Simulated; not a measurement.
# Abstraction of Cl: CHBrCl2 + SnH3 → CHBrCl + SnH3Cl

Species: CHBrCl2 (bromodichloromethane) `ClC(Cl)Br`, singlet; SnH3 `[SnH3]`, doublet; CHBrCl `Cl[CH]Br`, doublet; SnH3Cl `[Cl][SnH3]`, singlet. A radical takes Cl: the energy is the difference in strength between the C–Cl bond broken and the Sn–Cl bond made.

Shapes, held fixed at every level: PBE0-D4/def2-TZVP. Programs: an electronic-structure code. The zero-point and thermal change to 298 K, harmonic and unscaled (PBE0-D4/def2-TZVP), is -1.4 kJ/mol.

```
                level                    kind  ΔH(298 K) (kJ/mol)  less CCSD(T)/def2-TZVPP
         MP2/def2-SVP     perturbation theory               -63.0                    +13.9
        HF/def2-TZVPP            Hartree–Fock              -119.1                    -42.2
    PBE-D4/def2-TZVPP                     GGA               -72.6                     +4.3
  BHLYP-D4/def2-TZVPP           global hybrid               -95.1                    -18.2
r2SCAN0-D4/def2-TZVPP           global hybrid               -91.9                    -15.0
   wB97M-V/def2-TZVPP  range-separated hybrid               -74.7                     +2.2
   CCSD(T)/def2-TZVPP   coupled cluster or CI               -76.9                      0.0
```

The highest level, CCSD(T)/def2-TZVPP, gives ΔH(298 K) = -76.9 kJ/mol; the levels span -119.1 to -63.0. The column of differences is taken from that level and isn't an error. No measured value is set beside it here. Open shells run unrestricted. For atoms past krypton def2 sets carry core potentials with scalar relativity. Relativity is left out for Br. Outer-core shells of Br, Sn are correlated, in sets that cover them unevenly.

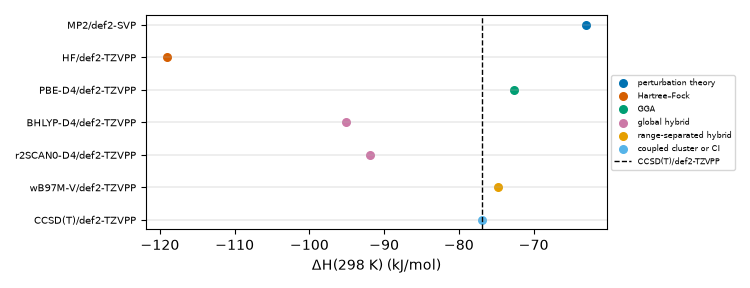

The values of the table, level by level.

Timing: 28 timed runs behind this (inputs of 4 to 5 atoms) took 0.65 to 87 s of wall time each (median 3.8 s), on 2 to 4 threads of Arm Neoverse V1 (where recorded). Among them: CCSD(T)/def2-SVP single point (4 runs), 0.65 to 5 s each; BHLYP-D4/def2-TZVPP single point (4 runs), 1.1 to 3.6 s each; wB97M-V/def2-TZVPP single point (4 runs), 3.6 to 14 s each; PBE0-D4/def2-TZVP vibrational analysis (4 runs), 15 to 70 s each. This isn't a like-for-like benchmark. Some hosts were shared, so the times are rough. The program was a development build.
